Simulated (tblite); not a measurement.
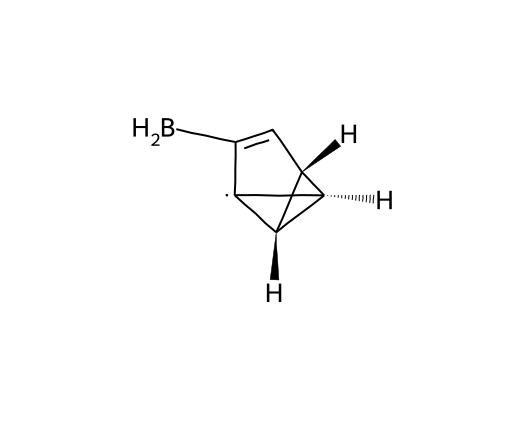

Simulated data, not a measurement (program: tblite).

Skeletal drawing of a molecule. State: neutral, doublet.

Q: Transcribe the drawing into SMILES.

A: BC1=C[C@H]2[C@H]3[C]1[C@@H]23

Q: What is the molecular formula?

A: C6H6B.

Q: An optimisation with GFN2-xTB gave a structure of which point group?

A: Cs.

The GFN2-xTB harmonic vibrations run behind this (13 atoms in its input) took 0.3 s on one thread of Arm Neoverse V1, with a peak memory of 0.18 GiB. The host was shared, so the time is rough.
